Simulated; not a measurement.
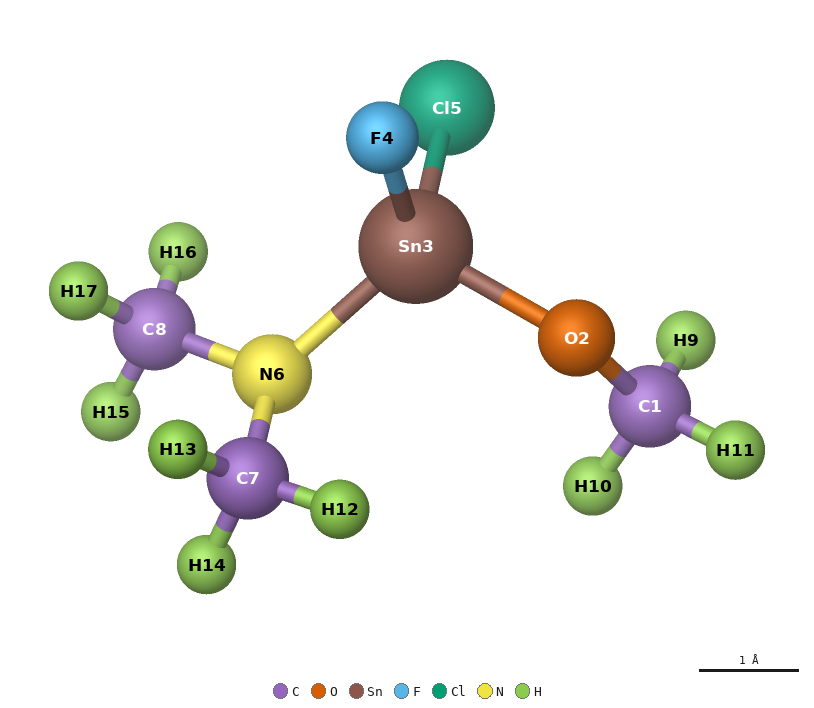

The atoms are numbered. The geometry was computed by an optimisation with PBE0-D4/def2-TZVP. No frequency run is at hand to confirm it as a minimum.

Which atoms are bonded, and how long are the bonds?

```csv
bond,length (Å)
C1–O2,1.414
C1–H9,1.096
C1–H10,1.097
C1–H11,1.092
O2–Sn3,1.935
Sn3–F4,1.909
Sn3–Cl5,2.303
Sn3–N6,1.989
N6–C7,1.449
N6–C8,1.447
C7–H12,1.093
C7–H13,1.099
C7–H14,1.097
C8–H15,1.097
C8–H16,1.092
C8–H17,1.099
```

Cost: the PBE0-D4/def2-TZVP relaxation behind this (17 atoms in its input) took 22 s on one NVIDIA H100 GPU, with 3 threads (processor not recorded). The GPU was shared, so the time is rough. The program was a development build.
